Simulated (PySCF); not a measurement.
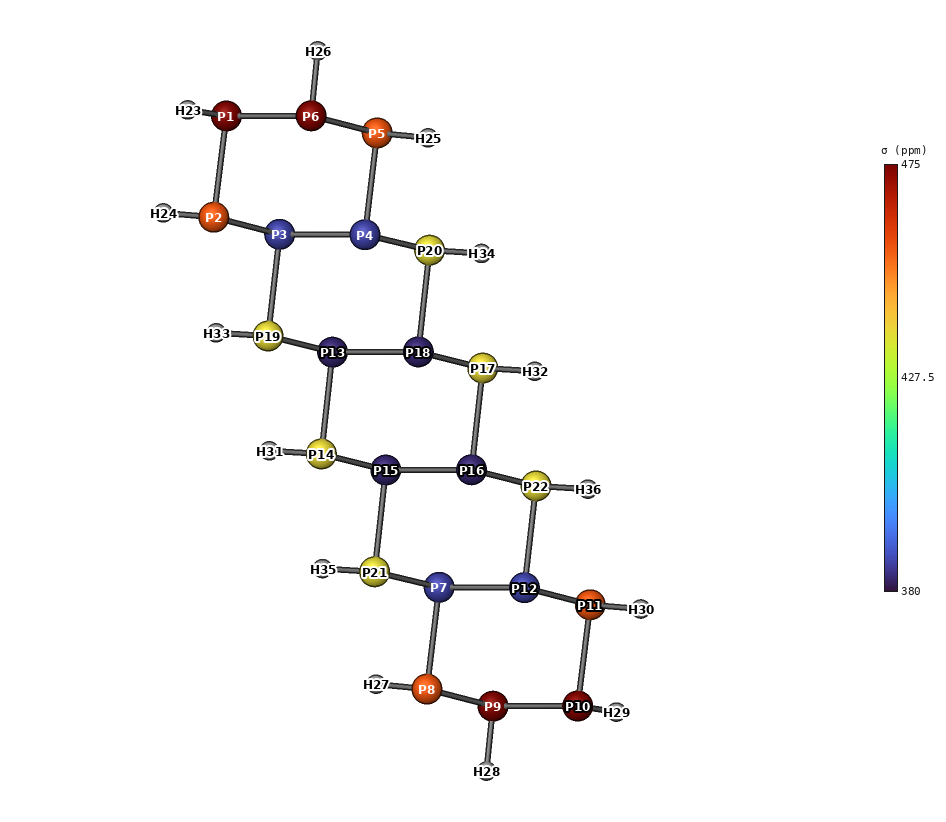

Atoms are coloured by their isotropic NMR shieldings (P only, the others grey). The computed structure is the end point of a GFN2-xTB optimisation. No frequency run is at hand to confirm it as a minimum. Level of theory: GIAO KT3/pcSseg-1 NMR shielding, non-relativistic, gas phase (PySCF 2.14.0).

List the isotropic NMR shieldings of the P atoms.

```
atom  σ (ppm)
  P1    473.9
  P2    456.7
  P3    386.6
  P4    386.6
  P5    456.7
  P6    473.9
  P7    386.6
  P8    456.7
  P9    473.9
 P10    473.9
 P11    456.8
 P12    386.7
 P13    383.3
 P14    438.1
 P15    383.2
 P16    383.3
 P17    438.1
 P18    383.2
 P19    437.6
 P20    437.5
 P21    437.3
 P22    437.6
```

The geometry is semi-empirical. Around P such bond lengths and angles can be off by a tenth of an ångström or more and by several degrees, and values that hang on the shape move with them.

Timing: the KT3/pcSseg-1 NMR shielding run behind this (36 atoms in its input) took 13 s of wall time on 4 threads of AMD EPYC 7R43, with a peak memory of 1.6 GiB. The host was shared with other jobs, which can slow a run.
